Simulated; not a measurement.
Run report: SnPH₆Cl, nudged elastic band (part 2 of 2)

SnPH₆Cl; RHF/def2-SVP. The run did not end well. It belongs to a series of runs on one base structure; here: band between the two ends.

Geometry of the input (Å):
```
Sn 0.7617  0.2472  -0.3804
Cl 0.9118  -0.0820  1.9603
H  2.3693  0.2827  -0.9408
H  -0.0292  1.7323  -0.6152
H  -0.0991  -1.0785  -1.0029
P  -3.2653  -0.3969  1.4128
H  -3.8100  -1.6994  1.3746
H  -4.4297  0.2251  1.9137
H  -2.6262  -0.5426  2.6611
```

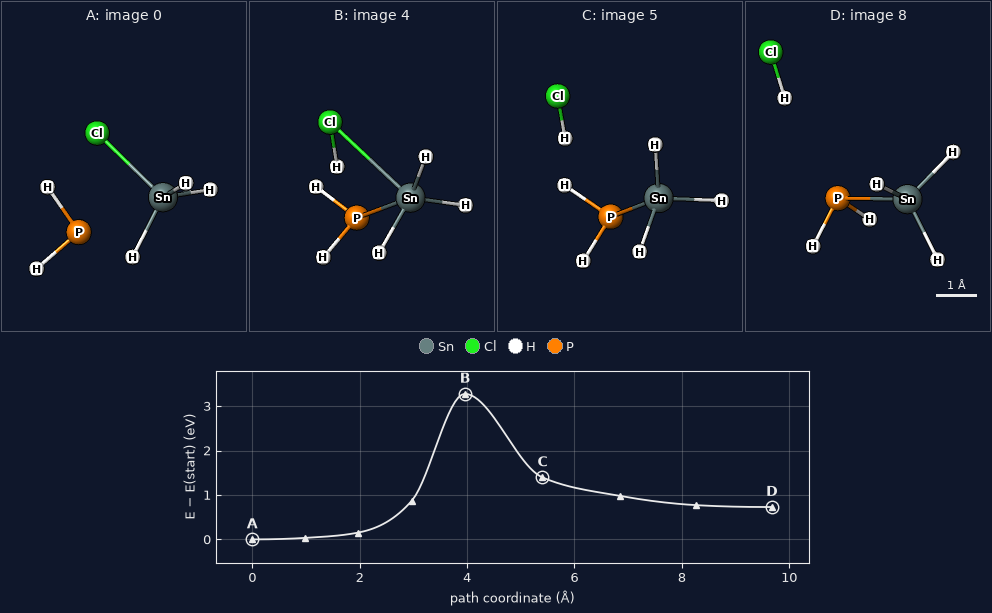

*Images of the last band (counted from 0; ball-and-stick, seen at a tilt) above the energy along the path; the line is a cubic interpolation that uses the forces.*

The highest image is number 4, 3.276 eV above the start and 2.547 eV above the end (the climbing image); the end lies 0.729 eV above the start. The path is 9.68 Å long. The band had not converged after 60 iterations.

```
Unfinished report: {"positions_ang":[[-0.15818486540917473,0.12933849974746353,-0.190157202267066],[0.08966961361695097,-0.3321852391278116,2.5704659589299688],[1.5258798607244086,0.31015812392891284,-0.017577174565686193],[-0.7563819552499071,1.5159303339896928,-0.9653278302367067],[-0.556093172057813,-1.3816595345095604,-0.8462541767637907],[-2.843346905784444,0.06359905325630737,0.9659018964609335],[-3.0798242407613374,-1.287539532471531,0.632003489118985],[-3.167766800815243,-0.05951191719682042,2.3362499082177406],[-1.270652534263442,-0.27023177761665346,1.8978941211056217]],"unchecked":["starts","cluster_reference","orbital_swaps","neighbouring_geometries","increment"],"mean_field":{"relativity":"none","state":{"energy":{"ev":-27666.12613430793,"hartree":-1016.7113826619906},"converged":true,"gradient_ev":0.0000364502221868061,"stability":{"kind":"minimum","curvature_ev":18.257785692258462},"curvature_floor_ev":0.00030000000000000003,"spin_squared":2.1316282072803006e-14},"others":[],"fillings":{"estimated":0,"unestimated":0,"tried":0,"untried":0,"excluded_magnetic_sites":0},"n_dropped_functions":0,"n_trapped_functions":0,"passes":{"evaluations":2,"products":16},"factors":{"origin":"Cholesky decomposition","count":1045,"bound_ev":0.0012172696473635434},"gradient_stop_ev":0.00009,"reference_kind":"stationary","symmetry":{"irreps":["A"],"axes":[[0.999836527146839,0.005352099981576344,-0.017270611128019874],[-0.005274520392724445,0.9999758089024156,0.004534428804870856],[0.01729446204930374,-0.004442593358267114,0.9998405697643391]],"occupied":[{"A":30},{"A":30}]},"held":{"pivots":1043,"left_out":0,"joined":2},"density_repulsion":{"missed_ev":0.000012660905549977222,"excess_ev":0.0,"most_excess_ev":0.000162,"are_drawn_again":false,"n_first_factors":1045,"energy_change_ev":0.0,"n_dropped_ends":0}},"factors":{"origin":"Cholesky decomposition","count":1045,"bound_ev":0.0012172696473635434},"n_frozen":0,"n_occupied":[30,30],"n_virtual":[62,62],"reference":{"ev":-27666.12613430793,"hartree":-1016.7113826619906},"total":{"ev":-27666.12613430793,"hartree":-1016.7113826619906},"forces_ev_per_angstrom":[[-0.02414876178731622,0.0101103987041965,-0.022614302810226885],[-0.030036302749108776,-0.051105431850786226,0.019422923897808163],[-0.027373102977998904,0.0047899117052523305,0.02967051860378687],[0.010198695198028039,0.0313058024976678,-0.004106128579473775],[0.009410979307045242,0.011422151983104544,-0.040903817093168315],[-0.020462550798599023,-0.019838976084867982,-0.05021027372233187],[0.01280714571075148,-0.05821793023566929,0.08044368737723438],[0.041189705959801155,0.07538192751804432,-0.03279647748831293],[0.028414192135279764,-0.0038478542355205388,0.021093869820130413]],"charge_distribution":{"dipole_moment_e_ang":[0.23076169734682897,-0.025249769144147692,-0.4896418442088902],"mulliken_charges_e":[0.7991476278609966,-0.3738886539787032,-0.12390904403185865,-0.1036214851881081,-0.10769249388398983,-0.2762594480180791,-0.02150423709510929,-0.006503295205233961,0.2142310295400952],"lowdin_charges_e":[0.4291043880138723,-0.07228074557818331,-0.10475835884641227,-0.09175120433320139,-0.08928088452849936,0.043015779440199964,-0.06791421345262671,-0.06017876721619375,0.014044006501012118]},"n_threads":1,"memory_gib":1.7045454550534487,"seconds":{"hamiltonian":1.8559965859999998,"orbitals":0.0,"second_order":0.0,"solver_start":0.0,"cycles":0.0,"cycle":0.0,"perturbative":0.0,"full_ci_increment":0.0,"forces":0.0}}
this run last wrote the band of iteration 60 to [file]
Error: NEB band did not converge after 60 iterations: max|band force component| = 1.47e-1 eV/Å (threshold 5.0e-2); raise `neb.max_iterations` in a new run, which can start from the last band evaluated (`neb.initial_path`, with `crystal.atoms` and `neb.final_atoms` set to its first and last images), add images, or start from endpoints closer to local minima. Where this run's directory can be resumed (`checkpoint.write`), a resume goes on for up to `neb.max_iterations` more; to start a new run from the last band, take its images' positions from the `neb_iteration` event of iteration 60 (`data.images[].positions_ang`), in the event stream of the run that computed that iteration (not this run's, if it was resumed behind it). With `checkpoint.write`, `steps/00-neb/state/checkpoint.json` in the run directory holds the last saved band, under `neb.evaluated.images[].positions_ang` (a band under a hybrid functional on support functions is neither saved nor resumed: `neb.initial_path` says where its path is): check the last entry of `neb.iterations` there, which is earlier than 60 if that iteration was not saved or its write failed. If the band's step has no `state` directory and holds `state.next`, a write was cut short, and the file is under `state.next` instead (behind a loss of power it can be under `state.prev`)
this run wrote the band of iteration 60 to [file] as well, whether or not its events were kept: a new run's `neb.initial_path` can list its `images[].positions_ang`
a run's events are kept only if it was started with --events-out <file>, and are in that file
```

The last band as extended XYZ (Å, eV, eV/Å):
```
9
Properties=species:S:1:pos:R:3:forces:R:3 image=0 energy=-27669.40176
Sn    0.7617    0.2472   -0.3804   -0.0079   0.0022  -0.0107
Cl    0.9118   -0.0820    1.9603    0.0022  -0.0045   0.0089
H     2.3693    0.2827   -0.9408   -0.0024   0.0029  -0.0001
H    -0.0292    1.7323   -0.6152    0.0000  -0.0045   0.0034
H    -0.0991   -1.0785   -1.0029    0.0066   0.0003  -0.0014
P    -3.2653   -0.3969    1.4128    0.0092  -0.0021  -0.0053
H    -3.8100   -1.6994    1.3746   -0.0009   0.0024   0.0048
H    -4.4297    0.2251    1.9137   -0.0030   0.0022  -0.0003
H    -2.6262   -0.5426    2.6611   -0.0040   0.0011   0.0007
9
Properties=species:S:1:pos:R:3:forces:R:3 image=1 energy=-27669.36733
Sn    0.5641    0.1936   -0.2546    0.0257   0.0064  -0.0079
Cl    0.7983    0.0227    2.0994    0.0386   0.0094  -0.0092
H     2.1566    0.2139   -0.8517    0.0188   0.0012  -0.0286
H    -0.2697    1.6368   -0.5713    0.0278   0.0101   0.0021
H    -0.2847   -1.1937   -0.7514    0.0182   0.0070   0.0032
P    -3.1284   -0.2179    1.2816   -0.0254  -0.0109   0.0040
H    -3.5829   -1.5236    0.9979   -0.0326  -0.0144   0.0160
H    -4.2125    0.1425    2.1077   -0.0393   0.0066   0.0012
H    -2.2577   -0.5864    2.3257   -0.0318  -0.0155   0.0192
9
Properties=species:S:1:pos:R:3:forces:R:3 image=2 energy=-27669.24736
Sn    0.4211    0.1364   -0.1439    0.0930   0.0095  -0.0179
Cl    0.7096    0.0654    2.2125    0.0912   0.0437  -0.0353
H     2.0111    0.1686   -0.7253    0.0788  -0.0140  -0.1208
H    -0.4657    1.5275   -0.5459    0.0737   0.0219   0.0621
H    -0.4199   -1.2824   -0.5685    0.0571   0.0140   0.0217
P    -3.1462   -0.0318    1.2266   -0.0910  -0.0213   0.0219
H    -3.4186   -1.3051    0.6813   -0.0843  -0.0292   0.0347
H    -3.9506   -0.1711    2.3733   -0.1326  -0.0188   0.0095
H    -1.9576   -0.4196    1.8733   -0.0859  -0.0058   0.0243
9
Properties=species:S:1:pos:R:3:forces:R:3 image=3 energy=-27668.53035
Sn    0.1568    0.1069   -0.0985    0.5195  -0.0430   0.1505
Cl    0.4124   -0.1820    2.3089    0.4623   0.2023  -0.4052
H     1.8021    0.2949   -0.3287    0.4581  -0.0077  -0.4414
H    -0.7062    1.4575   -0.7017    0.1099  -0.0987   0.4261
H    -0.5200   -1.3284   -0.7303    0.0973   0.0790   0.1709
P    -2.9728    0.0331    1.1577   -0.2321  -0.0731   0.2381
H    -3.1853   -1.2672    0.6499   -0.1659  -0.0503   0.1068
H    -3.5075   -0.1687    2.4348   -0.5497  -0.0718   0.1217
H    -1.6963   -0.2582    1.6910   -0.6995   0.0635  -0.3675
9
Properties=species:S:1:pos:R:3:forces:R:3 image=4 energy=-27666.12613
Sn   -0.1582    0.1293   -0.1902   -0.0241   0.0101  -0.0226
Cl    0.0897   -0.3322    2.5705   -0.0300  -0.0511   0.0194
H     1.5259    0.3102   -0.0176   -0.0274   0.0048   0.0297
H    -0.7564    1.5159   -0.9653    0.0102   0.0313  -0.0041
H    -0.5561   -1.3817   -0.8463    0.0094   0.0114  -0.0409
P    -2.8433    0.0636    0.9659   -0.0205  -0.0198  -0.0502
H    -3.0798   -1.2875    0.6320    0.0128  -0.0582   0.0804
H    -3.1678   -0.0595    2.3363    0.0412   0.0754  -0.0328
H    -1.2707   -0.2702    1.8979    0.0284  -0.0038   0.0211
9
Properties=species:S:1:pos:R:3:forces:R:3 image=5 energy=-27668.00673
Sn   -0.4998    0.1545   -0.3554   -0.2015   0.0236  -0.1238
Cl    0.1799   -0.3653    3.1855    0.0353  -0.0824   0.3442
H     1.0610    0.2202    0.3336   -0.2997   0.0052   0.2022
H    -0.6821    1.5758   -1.2722    0.0199   0.0010  -0.2583
H    -0.5851   -1.2915   -1.2558    0.0097   0.0318  -0.2081
P    -2.8483    0.1672    0.7873   -0.0197   0.0354  -0.1301
H    -3.1801   -1.1186    0.3101   -0.0032  -0.0090  -0.0299
H    -2.7593   -0.2452    2.1376    0.2535   0.0699  -0.0921
H    -0.9028   -0.4093    2.5125    0.2058  -0.0755   0.2958
9
Properties=species:S:1:pos:R:3:forces:R:3 image=6 energy=-27668.42243
Sn   -0.5552    0.1046   -0.4698   -0.0465   0.0025  -0.0677
Cl    0.2295   -0.2045    3.4730    0.0577  -0.0030   0.1569
H     0.9061   -0.1334    0.3708   -0.1203  -0.0152   0.0637
H    -0.5386    1.6633   -1.1677    0.0192  -0.0083  -0.1025
H    -0.7057   -1.1031   -1.6669    0.0071   0.0070  -0.0889
P    -2.6983    0.1074    0.9308    0.0025   0.0125  -0.0103
H    -3.4349   -0.6662    0.0110   -0.0722   0.0469  -0.0481
H    -2.4367   -0.9813    1.7919    0.1210  -0.0823  -0.0776
H    -0.9831   -0.0989    3.1102    0.0316   0.0399   0.1745
9
Properties=species:S:1:pos:R:3:forces:R:3 image=7 energy=-27668.63104
Sn   -0.5337    0.0483   -0.5572   -0.0131   0.0021  -0.0160
Cl    0.0913    0.0490    3.8448    0.0240  -0.0042   0.0314
H     0.9224   -0.5340    0.1109   -0.0387  -0.0150   0.0325
H    -0.3985    1.7188   -0.8858    0.0085   0.0023  -0.0236
H    -0.8928   -0.8024   -1.9951    0.0144   0.0044  -0.0307
P    -2.4437   -0.2025    1.1020    0.0007  -0.0189  -0.0005
H    -3.4833   -0.1804    0.1499   -0.0347   0.0218   0.0032
H    -2.3908   -1.6062    1.2334    0.0203  -0.0457  -0.0603
H    -1.0875    0.1974    3.3802    0.0187   0.0533   0.0640
9
Properties=species:S:1:pos:R:3:forces:R:3 image=8 energy=-27668.67292
Sn   -0.5220   -0.0105   -0.7211    0.0075   0.0129  -0.0169
Cl   -0.1722    0.4816    4.5087   -0.0154  -0.0046  -0.0153
H     0.9117   -0.8562   -0.3385   -0.0149   0.0106  -0.0073
H    -0.2383    1.6746   -0.7163    0.0010  -0.0262   0.0044
H    -1.0942   -0.4965   -2.2581    0.0070   0.0030   0.0211
P    -2.2195   -0.5081    1.1019   -0.0017  -0.0080  -0.0017
H    -3.3289    0.0934    0.4701   -0.0005   0.0005  -0.0003
H    -2.5161   -1.8291    0.7023    0.0019   0.0051   0.0007
H    -1.0373    0.1386    3.6343    0.0151   0.0067   0.0154
```

Outcome:

```tsv
quantity	value
outcome	not converged
highest image above the start (band not converged)	3.276 eV
highest image above the end	2.547 eV
wall time	13 min
peak memory	0.19 GiB
```

Diagnosis:

The run did not converge: “NEB band did not converge after 60 iterations: max|band force component| = 1.47e-1 eV/Å (threshold 5.0e-2); raise `neb.max_iterations` in a new run, which can start from the last band evaluated (`neb.initial_path`, with `crystal.atoms` and `neb.final_atoms` set to its first and last images), add images, or start from endpoints closer to local minima …” Its last values aren't those of a finished run.

Hardware: one thread of Arm Neoverse V2. The host was shared with other jobs. The program was a development build.
